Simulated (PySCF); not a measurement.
**Run report: C2H5F3N2, geometry relaxation**

The run: geometry relaxation of C2H5F3N2 (2,2,2-trifluoroethylhydrazine). Method and program: PBE0-D3(BJ)/def2-SVP geometry optimisation, gas phase (PySCF 2.14.0).

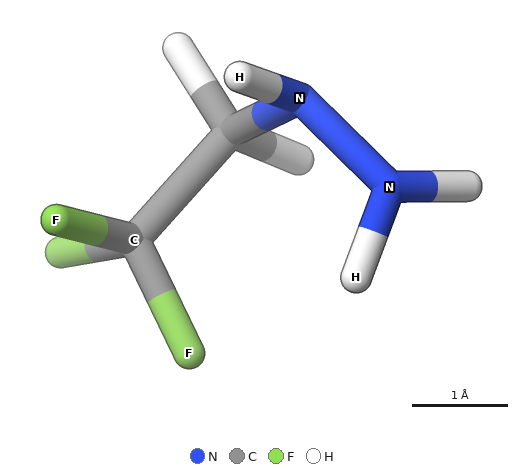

Figure 1. The structure as given in the input (stick view, seen at a tilt). Bond lengths as drawn: C–C 1.53 Å, C–F 1.34 Å, C–H 1.09 Å, C–N 1.45 Å, H–N 1.02 Å and N–N 1.41 Å.

### Input
```
{"job": {"xc": "PBE0", "basis": "def2-SVP", "d3": "d3bj", "grid": 1, "kind": "geom"}, "charge": 0, "multiplicity": 1}
N     -1.819001     0.387552     0.348223
N     -0.940264    -0.713644     0.419721
C      0.229995    -0.690075    -0.432509
C      1.298425     0.342861    -0.048568
F      2.430007     0.173362    -0.747576
F      1.624743     0.262560     1.250116
F      0.903318     1.610034    -0.264035
H     -1.352373     1.293432     0.412036
H     -2.326334     0.341777    -0.530133
H     -0.680284    -0.848831     1.393257
H      0.707391    -1.672596    -0.387920
H     -0.073226    -0.487803    -1.464665
```

The first line tells a small driver script what to run in PySCF; the rest is the geometry in Å.

Run as:
```bash
OMP_NUM_THREADS=1 python <driver script> task.json out
```

### The program's output
```
step   0  E = -487.36967652  max force = 0.014211
step   1  E = -487.36952312  max force = 0.014222
step   2  E = -487.37115989  max force = 0.007375
step   3  E = -487.37153259  max force = 0.002878
step   4  E = -487.37161864  max force = 0.001089
step   5  E = -487.37166549  max force = 0.000910
step   6  E = -487.37170802  max force = 0.001271
step   7  E = -487.37172002  max force = 0.000768
step   8  E = -487.37172444  max force = 0.000211
optimisation converged
```

### Trajectory as extended XYZ (Å, eV, eV/Å), 9 frames, from step=0 to step=8
```
12
Properties=species:S:1:pos:R:3:forces:R:3 step=0 energy=-13262.00440
N    -1.8190    0.3876    0.3482    0.1892  -0.3604   0.1620
N    -0.9403   -0.7136    0.4197   -0.0278   0.5180  -0.2183
C     0.2300   -0.6901   -0.4325    0.0085   0.6237   0.7308
C     1.2984    0.3429   -0.0486    0.2822   0.0356  -0.0916
F     2.4300    0.1734   -0.7476   -0.2777  -0.1203   0.0230
F     1.6247    0.2626    1.2501   -0.1855  -0.1493  -0.1170
F     0.9033    1.6100   -0.2640   -0.2076  -0.1676   0.0016
H    -1.3524    1.2934    0.4120    0.1266  -0.0155  -0.1611
H    -2.3263    0.3418   -0.5301   -0.0830   0.0074  -0.0080
H    -0.6803   -0.8488    1.3933   -0.0306  -0.1268  -0.0246
H     0.7074   -1.6726   -0.3879    0.1982  -0.2144  -0.0783
H    -0.0732   -0.4878   -1.4647    0.0075  -0.0304  -0.2186
12
Properties=species:S:1:pos:R:3:forces:R:3 step=1 energy=-13262.00023
N    -1.6295   -0.6778   -0.5777    0.1696   0.1801   0.0046
N    -0.3321   -1.1150   -0.2771   -0.2234  -0.1238  -0.0245
C     0.7708   -0.1778   -0.3580   -0.4564  -0.7313  -0.3678
C     0.7127    0.8675    0.7219   -0.4370  -0.0498   0.2940
F     1.8020    1.6143    0.8136    0.2022   0.1001  -0.0217
F     0.5120    0.2646    1.9058    0.2287   0.1622   0.0633
F    -0.3389    1.6932    0.5444    0.1691   0.0707  -0.0475
H    -1.8107    0.2734   -0.2564   -0.0219   0.0123   0.0450
H    -1.7857   -0.6944   -1.5817    0.0980  -0.1051  -0.0810
H    -0.3671   -1.5633    0.6370    0.1772   0.0187  -0.1371
H     1.7022   -0.7647   -0.2709    0.0325   0.2666   0.1552
H     0.7699    0.2798   -1.3600    0.0615   0.1991   0.1175
12
Properties=species:S:1:pos:R:3:forces:R:3 step=2 energy=-13262.04477
N    -1.6369   -0.6942   -0.6098    0.0526   0.0675  -0.0608
N    -0.3508   -1.1372   -0.2891    0.0643   0.1790   0.0579
C     0.7366   -0.1857   -0.3426   -0.2638  -0.3792  -0.0659
C     0.7165    0.8741    0.7424   -0.2743  -0.0013   0.1879
F     1.8277    1.6002    0.7735    0.2121   0.0624  -0.1219
F     0.5696    0.3131    1.9534    0.0087   0.0062  -0.1407
F    -0.3124    1.7294    0.5836    0.0261  -0.0901  -0.0069
H    -1.8285    0.2537   -0.2825    0.0085   0.0051   0.0185
H    -1.7539   -0.7083   -1.6205   -0.0078  -0.0295   0.0074
H    -0.3782   -1.6033    0.6131    0.0276  -0.0536   0.0083
H     1.6821   -0.7433   -0.2509    0.0740   0.1069   0.0619
H     0.7340    0.3013   -1.3298    0.0719   0.1266   0.0542
12
Properties=species:S:1:pos:R:3:forces:R:3 step=3 energy=-13262.05491
N    -1.6318   -0.6823   -0.6164   -0.0500  -0.0082  -0.0229
N    -0.3570   -1.1458   -0.2872    0.0932   0.1480  -0.0022
C     0.7242   -0.1989   -0.3332   -0.0290  -0.0608   0.0131
C     0.7068    0.8681    0.7438   -0.0729  -0.1088  -0.0100
F     1.8249    1.5941    0.7262   -0.0159   0.0587   0.0164
F     0.5911    0.3179    1.9597    0.0162   0.0874  -0.0460
F    -0.3295    1.7121    0.5903    0.0517   0.0110   0.0810
H    -1.8111    0.2678   -0.2874    0.0036  -0.0378  -0.0185
H    -1.7425   -0.6996   -1.6280   -0.0213  -0.0060   0.0273
H    -0.3849   -1.6239    0.6089   -0.0314  -0.0348   0.0028
H     1.6861   -0.7253   -0.2293    0.0167  -0.0341  -0.0101
H     0.7291    0.3156   -1.3066    0.0392  -0.0147  -0.0309
12
Properties=species:S:1:pos:R:3:forces:R:3 step=4 energy=-13262.05725
N    -1.6362   -0.6857   -0.6240    0.0235  -0.0149   0.0142
N    -0.3593   -1.1405   -0.2872   -0.0056   0.0560   0.0138
C     0.7240   -0.1990   -0.3309   -0.0195   0.0356   0.0186
C     0.7110    0.8690    0.7472   -0.0264   0.0006   0.0190
F     1.8269    1.6000    0.7195    0.0101   0.0177  -0.0116
F     0.6083    0.3242    1.9648    0.0271  -0.0084  -0.0001
F    -0.3251    1.7146    0.6105   -0.0164  -0.0149  -0.0140
H    -1.8235    0.2638   -0.3004    0.0077   0.0005  -0.0023
H    -1.7493   -0.7116   -1.6346    0.0016  -0.0086   0.0037
H    -0.3922   -1.6239    0.6065   -0.0113  -0.0139  -0.0231
H     1.6856   -0.7275   -0.2263   -0.0147  -0.0294  -0.0036
H     0.7353    0.3165   -1.3043    0.0240  -0.0203  -0.0146
12
Properties=species:S:1:pos:R:3:forces:R:3 step=5 energy=-13262.05853
N    -1.6367   -0.6830   -0.6277    0.0191  -0.0048   0.0129
N    -0.3614   -1.1359   -0.2857   -0.0468  -0.0126   0.0173
C     0.7238   -0.1992   -0.3281    0.0084   0.0418   0.0087
C     0.7119    0.8692    0.7500    0.0289   0.0232  -0.0076
F     1.8214    1.6108    0.7106   -0.0042   0.0001  -0.0146
F     0.6278    0.3249    1.9686    0.0127  -0.0159   0.0072
F    -0.3324    1.7058    0.6233   -0.0260  -0.0189  -0.0153
H    -1.8235    0.2682   -0.3098   -0.0021   0.0097  -0.0005
H    -1.7490   -0.7158   -1.6379   -0.0004  -0.0024  -0.0106
H    -0.3995   -1.6248    0.6046    0.0130  -0.0045  -0.0143
H     1.6829   -0.7331   -0.2234   -0.0166  -0.0098   0.0122
H     0.7403    0.3129   -1.3036    0.0140  -0.0059   0.0046
12
Properties=species:S:1:pos:R:3:forces:R:3 step=6 energy=-13262.05968
N    -1.6384   -0.6765   -0.6353    0.0183  -0.0042   0.0112
N    -0.3668   -1.1297   -0.2825   -0.0653  -0.0386  -0.0061
C     0.7234   -0.2005   -0.3220    0.0360   0.0239  -0.0158
C     0.7148    0.8691    0.7540    0.0550   0.0278  -0.0347
F     1.8102    1.6314    0.6908   -0.0341  -0.0230  -0.0099
F     0.6658    0.3256    1.9740    0.0034  -0.0106   0.0274
F    -0.3476    1.6846    0.6459   -0.0238   0.0032  -0.0082
H    -1.8250    0.2776   -0.3271   -0.0006   0.0048   0.0061
H    -1.7479   -0.7203   -1.6455    0.0062   0.0017  -0.0080
H    -0.4106   -1.6273    0.6021    0.0160   0.0091   0.0054
H     1.6781   -0.7418   -0.2139   -0.0109  -0.0003   0.0194
H     0.7495    0.3076   -1.2996   -0.0002   0.0063   0.0131
12
Properties=species:S:1:pos:R:3:forces:R:3 step=7 energy=-13262.06001
N    -1.6383   -0.6728   -0.6374    0.0000  -0.0008  -0.0002
N    -0.3693   -1.1288   -0.2822   -0.0218  -0.0366  -0.0066
C     0.7239   -0.2022   -0.3205    0.0190   0.0054  -0.0084
C     0.7146    0.8681    0.7539    0.0395   0.0207  -0.0197
F     1.8023    1.6396    0.6812   -0.0173  -0.0110  -0.0074
F     0.6802    0.3257    1.9753   -0.0033  -0.0025   0.0156
F    -0.3563    1.6738    0.6530   -0.0132   0.0051  -0.0034
H    -1.8225    0.2820   -0.3298   -0.0053   0.0006   0.0032
H    -1.7452   -0.7169   -1.6480    0.0009   0.0043  -0.0029
H    -0.4142   -1.6274    0.6018    0.0095   0.0088   0.0101
H     1.6764   -0.7461   -0.2082   -0.0059   0.0009   0.0133
H     0.7540    0.3049   -1.2983   -0.0022   0.0052   0.0063
12
Properties=species:S:1:pos:R:3:forces:R:3 step=8 energy=-13262.06013
N    -1.6385   -0.6720   -0.6391   -0.0028  -0.0034  -0.0014
N    -0.3704   -1.1293   -0.2828    0.0057  -0.0108  -0.0017
C     0.7243   -0.2030   -0.3201   -0.0009  -0.0040  -0.0019
C     0.7151    0.8680    0.7534    0.0017   0.0008  -0.0057
F     1.7992    1.6429    0.6763   -0.0049  -0.0004  -0.0033
F     0.6865    0.3256    1.9755   -0.0012   0.0099   0.0021
F    -0.3598    1.6695    0.6560    0.0028   0.0023  -0.0017
H    -1.8239    0.2818   -0.3291   -0.0007  -0.0013   0.0026
H    -1.7436   -0.7133   -1.6501    0.0013   0.0020   0.0022
H    -0.4151   -1.6261    0.6023   -0.0015   0.0051   0.0061
H     1.6754   -0.7482   -0.2039    0.0004  -0.0008   0.0026
H     0.7565    0.3039   -1.2977   -0.0001   0.0007   0.0001
```

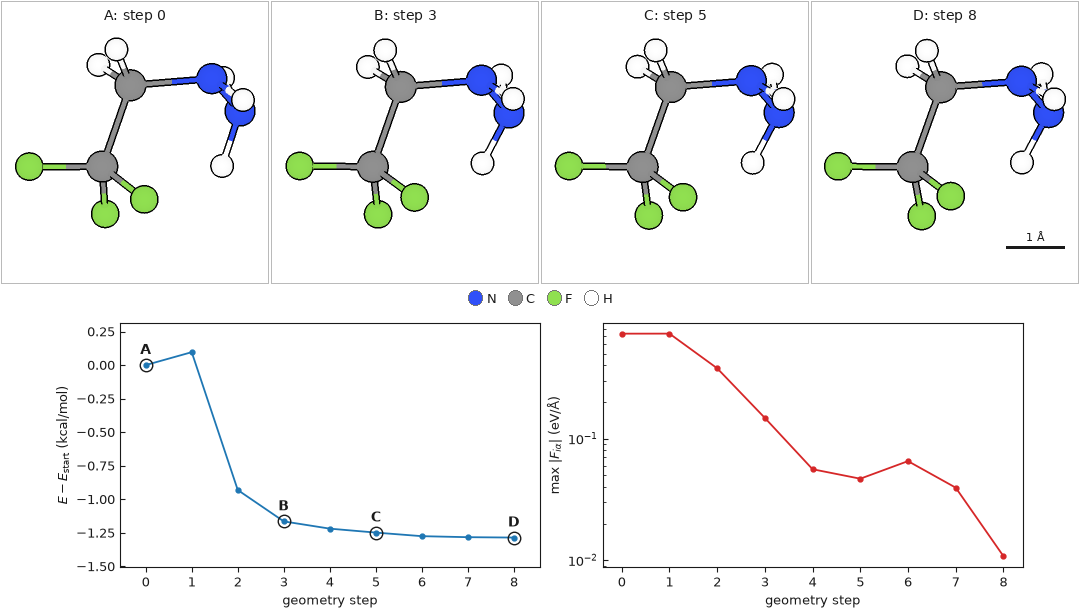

Figure 2. Frames of the relaxation (ball-and-stick view, seen at a tilt) above the curves, on which the letters mark them (steps are counted from 0).

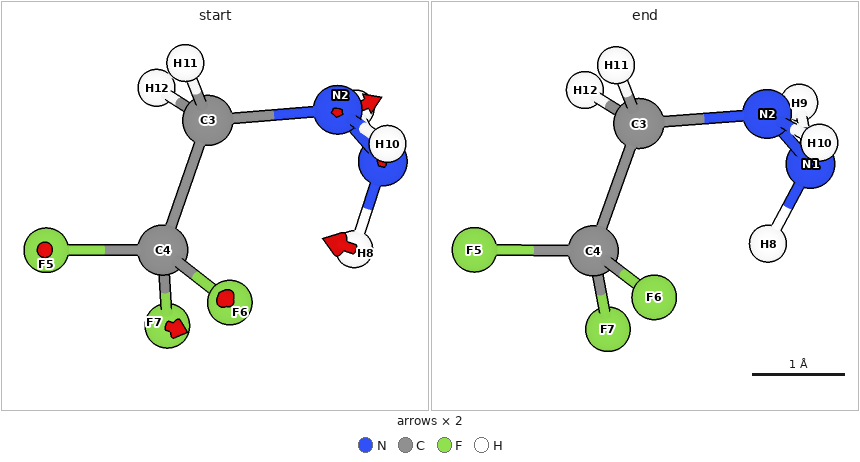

Figure 3. Before (left) and after (right) the relaxation, at one scale (ball-and-stick view, seen at a tilt). The red arrows give the displacements, magnified 2 times. The energy falls by 1.29 kcal/mol in 8 geometry steps. The largest force component goes from 0.73 to 0.011 eV/Å. The atom that moves furthest after the best rigid fit is H8 (0.22 Å). By element the largest moves are H 0.22 Å, F 0.14 Å, N 0.05 Å, C 0.04 Å. Distances before and after: C3–C4 1.535 → 1.516 Å, N1–N2 1.411 → 1.394 Å, N2–C3 1.448 → 1.434 Å, C3–H11 1.093 → 1.102 Å. (Atoms are counted from 1 in the order of the input.)

### Summary

| quantity | value |
| --- | --- |
| outcome | converged |
| total energy | −487.371724 hartree |
| dipole moment | 1.33 D |
| point group | C1 |
| hardware | 1 CPU thread, shared host |
| wall time | 47 s |
| peak memory | 0.53 GiB |

Hardware: one thread of Arm Neoverse V2. The machine was shared with other jobs.
